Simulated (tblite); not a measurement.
## C₆H₁₁GaO: geometry relaxation

System: C₆H₁₁GaO.
Method: GFN2-xTB geometry optimisation, gas phase (tblite 0.8.0).

It belongs to a series of runs on one base structure; here: H on C replaced by cPr.

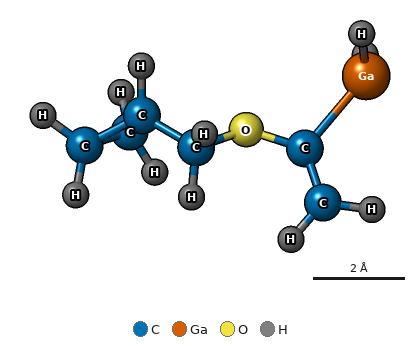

Figure 1. The input geometry (ball-and-stick view, seen at a tilt). Sticks mark near contacts.

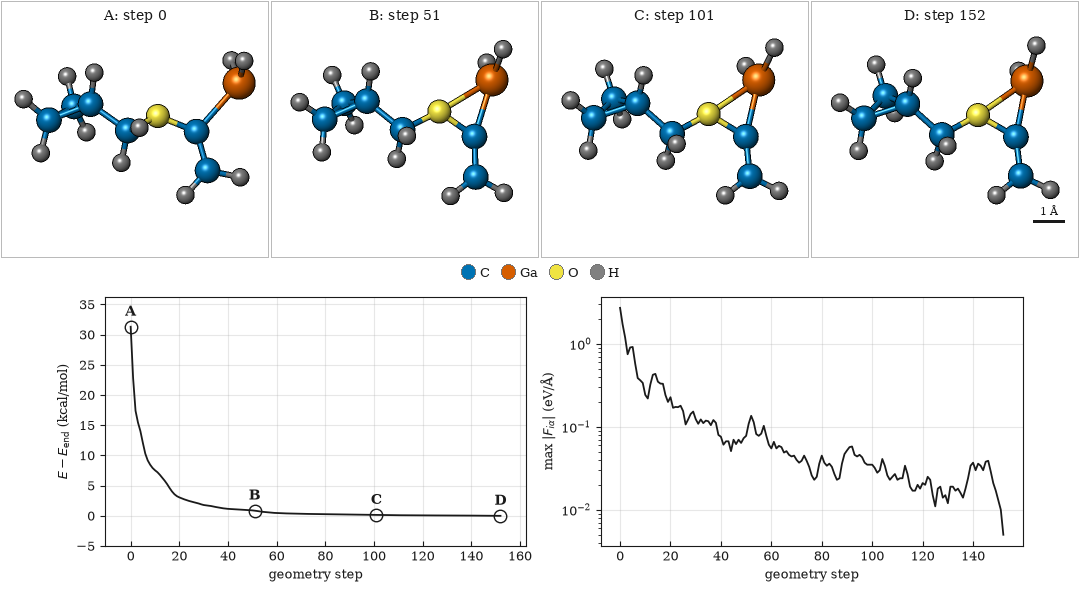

Figure 2. Frames of the relaxation (ball-and-stick view, seen at a tilt) above the curves, on which the letters mark them (steps are counted from 0).

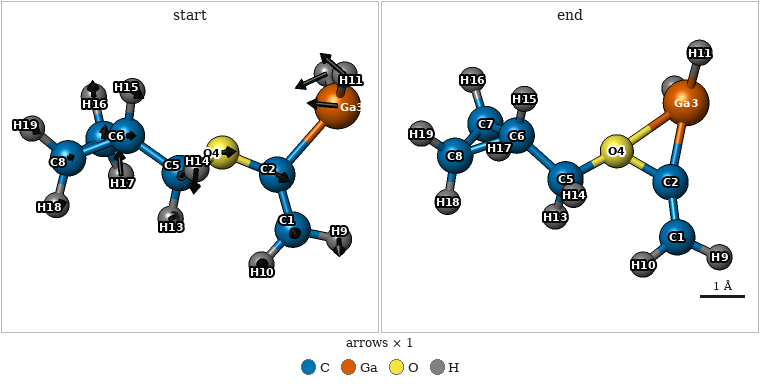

Figure 3. Before (left) and after (right) the relaxation, at one scale (ball-and-stick view, seen at a tilt). The black arrows give the displacements, at true length. H12 moves most after the best rigid fit: 0.83 Å. Largest moves by element: H 0.83 Å, Ga 0.73 Å, C 0.47 Å, O 0.36 Å. Among the contacts that change: Ga3–O4 2.906 → 2.088 Å, C2–Ga3 2.139 → 1.979 Å, Ga3–H11 1.426 → 1.558 Å, Ga3–H12 1.661 → 1.558 Å. New bonds form: Ga3–O4 (2.91 → 2.09 Å). Among the angles that change: C1–C2–Ga3 123.3° → 162.2°, Ga3–C2–O4 110.1° → 73.7°, C2–Ga3–H11 106.5° → 119.6°. After 152 geometry steps the energy has fallen by 31.3 kcal/mol. The largest force component goes from 2.7 to 0.005 eV/Å. (Atoms are counted from 1 in the order of the input.)

The input and output of the run follow.

## The input
```
{"job": {"kind": "relax", "xc": "GFN2-xTB", "basis": "xTB"}, "charge": 0, "multiplicity": 1}
C      2.122600    -1.612500    -0.872800
C      1.890800    -0.454700    -0.284900
Ga     3.445000     0.870600     0.350100
O      0.669600     0.069500     0.030600
C     -0.458900    -0.690700     0.473300
C     -1.553100     0.318700     0.682400
C     -1.903300     1.113400    -0.567200
C     -2.902500     0.205700     0.122600
H      3.172200    -1.871100    -1.043900
H      1.317500    -2.290100    -1.184100
H      3.503100     0.773400     1.772000
H      3.454800     2.319700    -0.461800
H     -0.717600    -1.383400    -0.342200
H     -0.212200    -1.238300     1.404900
H     -1.403800     0.909300     1.621200
H     -1.980700     2.208100    -0.421000
H     -1.492000     0.699300    -1.514700
H     -3.249400    -0.620600    -0.529400
H     -3.711900     0.683000     0.757400
```

The first line tells a small driver script what to run in tblite; the rest is the geometry in Å.

Launch command:
```bash
OMP_NUM_THREADS=1 python <driver script> task.json out
```

## Log
```
step      E/eV     max force
  0    -641.75531    3.412
  1    -642.12361    2.057
  2    -642.35876    1.226
  3    -642.44299    1.062
  4    -642.50483    1.060
  5    -642.58836    1.009
  6    -642.66614    0.681
  7    -642.71477    0.489
  8    -642.74567    0.408
  9    -642.76929    0.341
 10    -642.78596    0.257
 11    -642.79986    0.291
 12    -642.81849    0.333
 13    -642.83947    0.427
 14    -642.86132    0.444
 15    -642.88568    0.416
 16    -642.91320    0.391
 17    -642.93836    0.389
 18    -642.95812    0.279
 19    -642.97177    0.222
 20    -642.98060    0.233
 21    -642.98795    0.215
 22    -642.99450    0.225
 23    -643.00055    0.209
 24    -643.00617    0.206
 25    -643.01119    0.171
 26    -643.01557    0.135
 27    -643.01976    0.145
 28    -643.02471    0.201
 29    -643.03051    0.206
 30    -643.03533    0.143
 31    -643.03817    0.122
 32    -643.04023    0.145
 33    -643.04254    0.138
 34    -643.04632    0.134
 35    -643.04977    0.135
 36    -643.05296    0.119
 37    -643.05594    0.142
 38    -643.05896    0.132
 39    -643.06136    0.100
 40    -643.06297    0.098
 41    -643.06417    0.075
 42    -643.06534    0.095
 43    -643.06654    0.081
 44    -643.06761    0.072
 45    -643.06852    0.071
 46    -643.06945    0.076
 47    -643.07048    0.088
 48    -643.07153    0.080
 49    -643.07259    0.092
 50    -643.07385    0.098
 51    -643.07571    0.126
 52    -643.07837    0.150
 53    -643.08139    0.123
 54    -643.08383    0.101
 55    -643.08553    0.084
 56    -643.08721    0.098
 57    -643.08911    0.111
 58    -643.09076    0.086
 59    -643.09192    0.076
 60    -643.09279    0.065
 61    -643.09365    0.088
 62    -643.09451    0.071
 63    -643.09517    0.066
 64    -643.09566    0.063
 65    -643.09616    0.053
 66    -643.09673    0.053
 67    -643.09725    0.049
 68    -643.09764    0.047
 69    -643.09797    0.045
 70    -643.09831    0.057
 71    -643.09868    0.046
 72    -643.09904    0.044
 73    -643.09939    0.051
 74    -643.09974    0.049
 75    -643.10007    0.048
 76    -643.10030    0.031
 77    -643.10044    0.027
 78    -643.10059    0.031
 79    -643.10082    0.049
 80    -643.10113    0.051
 81    -643.10147    0.045
 82    -643.10174    0.038
 83    -643.10195    0.036
 84    -643.10217    0.044
 85    -643.10239    0.037
 86    -643.10258    0.028
 87    -643.10274    0.036
 88    -643.10293    0.046
 89    -643.10326    0.057
 90    -643.10378    0.060
 91    -643.10439    0.067
 92    -643.10487    0.068
 93    -643.10520    0.053
 94    -643.10549    0.044
 95    -643.10584    0.047
 96    -643.10620    0.050
 97    -643.10650    0.051
 98    -643.10672    0.040
 99    -643.10695    0.040
100    -643.10719    0.043
101    -643.10738    0.034
102    -643.10751    0.032
103    -643.10763    0.037
104    -643.10779    0.043
105    -643.10801    0.036
106    -643.10821    0.031
107    -643.10834    0.024
108    -643.10842    0.026
109    -643.10853    0.027
110    -643.10868    0.027
111    -643.10884    0.032
112    -643.10899    0.031
113    -643.10913    0.038
114    -643.10926    0.031
115    -643.10936    0.025
116    -643.10943    0.024
117    -643.10949    0.020
118    -643.10956    0.025
119    -643.10964    0.021
120    -643.10974    0.023
121    -643.10984    0.021
122    -643.10997    0.026
123    -643.11010    0.025
124    -643.11019    0.017
125    -643.11025    0.013
126    -643.11029    0.018
127    -643.11035    0.020
128    -643.11042    0.017
129    -643.11047    0.017
130    -643.11052    0.015
131    -643.11057    0.022
132    -643.11063    0.023
133    -643.11069    0.018
134    -643.11073    0.019
135    -643.11078    0.016
136    -643.11082    0.016
137    -643.11090    0.021
138    -643.11101    0.025
139    -643.11114    0.035
140    -643.11131    0.038
141    -643.11151    0.030
142    -643.11173    0.038
143    -643.11193    0.040
144    -643.11211    0.038
145    -643.11228    0.042
146    -643.11247    0.041
147    -643.11268    0.029
148    -643.11286    0.024
149    -643.11293    0.017
150    -643.11299    0.015
151    -643.11302    0.012
152    -643.11303    0.006
```

## Trajectory as extended XYZ (Å, eV, eV/Å), 6 of the 153 frames kept, from step=0 to step=152
```
19
Properties=species:S:1:pos:R:3:forces:R:3 step=0 energy=-641.75531
C     2.1226   -1.6125   -0.8728   -0.0630  -0.9630  -0.3440
C     1.8908   -0.4547   -0.2849    0.8310   0.6490   0.1790
Ga    3.4450    0.8706    0.3501   -2.0430   0.1400  -2.7290
O     0.6696    0.0695    0.0306    0.3380   0.9580   0.6720
C    -0.4589   -0.6907    0.4733    0.3400  -0.5340  -0.4030
C    -1.5531    0.3187    0.6824    1.2860   0.5870   0.3420
C    -1.9033    1.1134   -0.5672   -0.2050   0.1260   0.5310
C    -2.9025    0.2057    0.1226   -1.7810   0.6260  -0.3870
H     3.1722   -1.8711   -1.0439   -0.5720  -0.1620  -0.1760
H     1.3175   -2.2901   -1.1841    0.5370   0.0370   0.1670
H     3.5031    0.7734    1.7720    0.5770   0.1170   2.4280
H     3.4548    2.3197   -0.4618    0.3470  -0.4510   0.3800
H    -0.7176   -1.3834   -0.3422   -0.1810  -0.1560   0.3100
H    -0.2122   -1.2383    1.4049   -0.0320   0.0600  -0.3820
H    -1.4038    0.9093    1.6212   -0.3160  -0.5770  -0.8690
H    -1.9807    2.2081   -0.4210    0.0810  -0.9400  -0.5640
H    -1.4920    0.6993   -1.5147   -0.3520   0.8440   0.8800
H    -3.2494   -0.6206   -0.5294    0.3250   0.3350   1.0050
H    -3.7119    0.6830    0.7574    0.8820  -0.6970  -1.0370
19
Properties=species:S:1:pos:R:3:forces:R:3 step=30 energy=-643.03533
C     1.9829   -1.7880   -0.8705    0.0020  -0.0230  -0.0700
C     2.0476   -0.6175   -0.2579    0.1110  -0.0320  -0.0120
Ga    2.9743    0.9921    0.4108   -0.0050  -0.0080   0.0480
O     0.9888    0.0136    0.4319   -0.0300  -0.0100  -0.0380
C    -0.3026   -0.5931    0.4033   -0.0170  -0.0320   0.0220
C    -1.3658    0.4506    0.6189    0.0580   0.0300  -0.0170
C    -1.9166    1.1940   -0.5638    0.1240   0.0510   0.0500
C    -2.7503    0.1645    0.1242   -0.0290  -0.0210   0.0790
H     2.8597   -2.1362   -1.3882    0.0110  -0.0940   0.0210
H     1.1109   -2.4258   -0.9184    0.0340   0.0090  -0.0220
H     3.3306    1.0195    1.9292   -0.0260   0.0510   0.0130
H     3.2523    2.2680   -0.4516   -0.0560   0.0250  -0.0010
H    -0.4423   -1.0684   -0.5762   -0.0520   0.0630   0.0660
H    -0.3553   -1.3630    1.1872    0.0420   0.0120  -0.0340
H    -1.2611    0.9944    1.5517    0.0190  -0.0230  -0.0610
H    -2.1498    2.2369   -0.4410   -0.1030   0.0900   0.0420
H    -1.5313    0.9615   -1.5423    0.0810  -0.0500  -0.0640
H    -2.8985   -0.7741   -0.3847   -0.1100  -0.0400  -0.0100
H    -3.5833    0.4804    0.7299   -0.0550   0.0020  -0.0140
19
Properties=species:S:1:pos:R:3:forces:R:3 step=61 energy=-643.09365
C     2.1054   -1.9131   -0.8272   -0.0080   0.0080  -0.0300
C     2.1422   -0.7157   -0.2676   -0.0220  -0.0150   0.0070
Ga    2.7914    1.0188    0.4336    0.0050  -0.0060   0.0100
O     1.0096   -0.0430    0.2834    0.0310  -0.0180  -0.0130
C    -0.2868   -0.6379    0.2799    0.0420   0.0080  -0.0170
C    -1.2901    0.4424    0.5896   -0.0390  -0.0660   0.0430
C    -1.8683    1.2674   -0.5193   -0.0540  -0.0270  -0.0120
C    -2.7208    0.2535    0.1815    0.0120  -0.0090  -0.0050
H     3.0113   -2.3352   -1.2303   -0.0200   0.0180   0.0330
H     1.2152   -2.5195   -0.9338    0.0210   0.0210   0.0420
H     3.0994    1.1443    1.9553    0.0160  -0.0050   0.0000
H     2.7475    2.3030   -0.4450   -0.0090  -0.0010  -0.0260
H    -0.4840   -1.0754   -0.7052   -0.0130   0.0440  -0.0200
H    -0.3143   -1.4348    1.0373   -0.0160   0.0290  -0.0220
H    -1.0877    0.9502    1.5251   -0.0070  -0.0350   0.0380
H    -2.0546    2.3135   -0.3323    0.0130  -0.0080  -0.0120
H    -1.5548    1.0535   -1.5295    0.0110   0.0120  -0.0120
H    -2.9708   -0.6516   -0.3532   -0.0060   0.0290   0.0250
H    -3.4995    0.5889    0.8502    0.0440   0.0200  -0.0310
19
Properties=species:S:1:pos:R:3:forces:R:3 step=91 energy=-643.10439
C     2.1244   -1.9417   -0.7471    0.0030  -0.0080   0.0210
C     2.1494   -0.7226   -0.2362    0.0470  -0.0130  -0.0110
Ga    2.7821    1.0416    0.4073   -0.0030  -0.0260  -0.0160
O     0.9996   -0.0409    0.2541   -0.0210  -0.0100   0.0220
C    -0.2900   -0.6458    0.1990   -0.0500   0.0080  -0.0020
C    -1.2964    0.4041    0.5891   -0.0360  -0.0070   0.0120
C    -1.8652    1.2971   -0.4720   -0.0110   0.0060   0.0000
C    -2.7308    0.2610    0.1751    0.0250  -0.0160   0.0310
H     3.0371   -2.3929   -1.0957    0.0130   0.0220  -0.0090
H     1.2322   -2.5446   -0.8389   -0.0100  -0.0240   0.0070
H     3.1945    1.2211    1.9013   -0.0110  -0.0020  -0.0060
H     2.6328    2.2905   -0.5108    0.0020  -0.0050   0.0020
H    -0.4824   -0.9982   -0.8210    0.0010   0.0120  -0.0160
H    -0.3275   -1.5038    0.8857    0.0570   0.0350   0.0090
H    -1.0895    0.8441    1.5585   -0.0050  -0.0120  -0.0130
H    -2.0326    2.3356   -0.2361   -0.0160   0.0190   0.0130
H    -1.5500    1.1302   -1.4905    0.0060   0.0070  -0.0160
H    -3.0074   -0.6102   -0.4006    0.0010   0.0370   0.0160
H    -3.4900    0.5849    0.8712    0.0070  -0.0220  -0.0410
19
Properties=species:S:1:pos:R:3:forces:R:3 step=122 energy=-643.10997
C     2.1346   -1.9817   -0.6695    0.0040  -0.0100  -0.0080
C     2.1508   -0.7310   -0.2415   -0.0250  -0.0080   0.0010
Ga    2.7893    1.0469    0.3436    0.0010   0.0070  -0.0020
O     0.9937   -0.0161    0.1882    0.0210  -0.0040  -0.0080
C    -0.2928   -0.6299    0.1519    0.0220   0.0020   0.0020
C    -1.3105    0.3856    0.5987    0.0080  -0.0020  -0.0090
C    -1.8738    1.3476   -0.4047   -0.0240  -0.0040  -0.0030
C    -2.7318    0.2495    0.1426    0.0070  -0.0080   0.0130
H     3.0565   -2.4459   -0.9763   -0.0040   0.0080   0.0030
H     1.2474   -2.5959   -0.7402    0.0000   0.0100   0.0020
H     3.2097    1.2557    1.8307   -0.0050   0.0090   0.0090
H     2.6392    2.2754   -0.5989    0.0030  -0.0030  -0.0070
H    -0.5046   -0.9592   -0.8728    0.0020  -0.0020   0.0080
H    -0.2909   -1.5018    0.8202   -0.0080  -0.0050  -0.0010
H    -1.1265    0.7557    1.6005   -0.0130  -0.0060   0.0000
H    -2.0740    2.3597   -0.0901    0.0160   0.0030   0.0080
H    -1.5344    1.2712   -1.4263    0.0070  -0.0070  -0.0040
H    -2.9758   -0.5823   -0.5012   -0.0070   0.0210  -0.0010
H    -3.5158    0.5055    0.8378   -0.0080  -0.0030  -0.0040
19
Properties=species:S:1:pos:R:3:forces:R:3 step=152 energy=-643.11303
C     2.1508   -1.9995   -0.6369    0.0010   0.0000  -0.0020
C     2.1517   -0.7461   -0.2164   -0.0020  -0.0010  -0.0010
Ga    2.7502    1.0724    0.2840   -0.0010  -0.0010   0.0010
O     0.9821   -0.0337    0.1806    0.0010  -0.0040  -0.0050
C    -0.2995   -0.6581    0.1368   -0.0030   0.0000   0.0030
C    -1.3191    0.3371    0.6225   -0.0030   0.0000   0.0030
C    -1.8318    1.3798   -0.3265    0.0010   0.0000   0.0000
C    -2.7287    0.2666    0.1175    0.0000   0.0000  -0.0010
H     3.0816   -2.4622   -0.9174   -0.0020   0.0030   0.0010
H     1.2674   -2.6169   -0.7230    0.0000   0.0020   0.0010
H     3.0184    1.4089    1.7811    0.0000   0.0010  -0.0030
H     2.7116    2.2151   -0.7749   -0.0020  -0.0020   0.0030
H    -0.5180   -0.9614   -0.8945    0.0040  -0.0010   0.0010
H    -0.2855   -1.5475    0.7808    0.0010  -0.0020   0.0000
H    -1.1637    0.6339    1.6527   -0.0010   0.0010   0.0050
H    -2.0138    2.3729    0.0533    0.0010   0.0000  -0.0010
H    -1.4613    1.3639   -1.3402    0.0000   0.0020  -0.0040
H    -2.9743   -0.5074   -0.5937    0.0020   0.0040   0.0010
H    -3.5279    0.4913    0.8066    0.0020  -0.0020  -0.0020
```

## Results in brief

```tsv
quantity	value
outcome	converged
total energy	−643.1130 eV
hardware	1 CPU thread, shared host
wall time	1.9 s
peak memory	0.18 GiB
```

Hardware: one thread of Arm Neoverse N1. The machine was shared with other jobs.
